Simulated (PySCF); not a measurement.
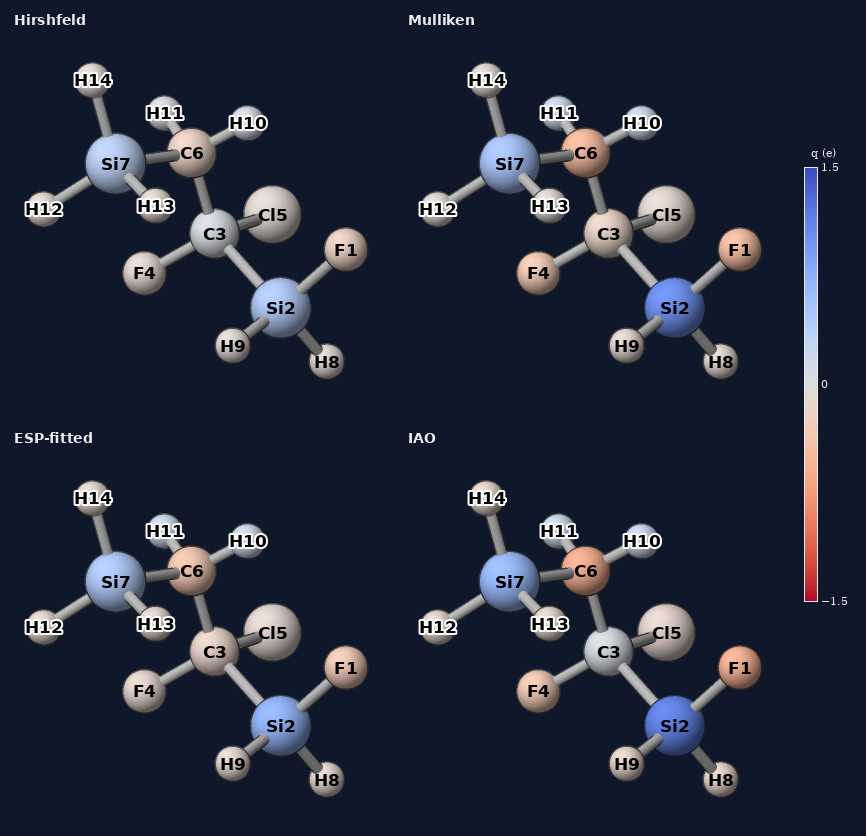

Atomic charges of one calculation by 4 schemes, on one colour scale. Computed geometry: GFN2-xTB optimisation. No frequency run is at hand to confirm it as a minimum. Method: PBE0/pcSseg-1 (PySCF 2.14.0).

Question: Which scheme gives the most polar picture (largest mean size of the charges)?

Answer: The IAO charges are the largest in size here, and the Hirshfeld charges the smallest.

Question: On which atom do the schemes disagree most?

Answer: On Si2 (from 0.42 to 1.09 e).

List the charges (e), one line for each set of equivalent atoms.

| atom | Hirshfeld | Mulliken | ESP-fitted | IAO |
| --- | --- | --- | --- | --- |
| F1 | −0.20 | −0.42 | −0.29 | −0.54 |
| Si2 | 0.42 | 0.98 | 0.66 | 1.09 |
| C3 | 0.05 | −0.15 | −0.15 | 0.05 |
| F4 | −0.10 | −0.29 | −0.11 | −0.30 |
| Cl5 | −0.06 | −0.09 | −0.09 | −0.11 |
| C6 | −0.18 | −0.45 | −0.32 | −0.55 |
| Si7 | 0.32 | 0.49 | 0.43 | 0.60 |
| H8 | −0.06 | −0.09 | −0.08 | −0.12 |
| H9 | −0.07 | −0.10 | −0.09 | −0.14 |
| H10 | 0.05 | 0.17 | 0.15 | 0.17 |
| H11 | 0.04 | 0.17 | 0.17 | 0.17 |
| H12 | −0.07 | −0.05 | −0.08 | −0.10 |
| H13 | −0.07 | −0.07 | −0.10 | −0.12 |
| H14 | −0.07 | −0.07 | −0.10 | −0.11 |

The geometry is semi-empirical. Around Si such bond lengths and angles can be off by a tenth of an ångström or more and by several degrees, and values that hang on the shape move with them.

Run time: a run of the PBE0/pcSseg-1 NMR shielding calculation behind this (14 atoms in its input) took 55 s of wall time on one thread of Arm Neoverse N1, with a peak memory of 0.8 GiB. The host was shared, so the time is rough.
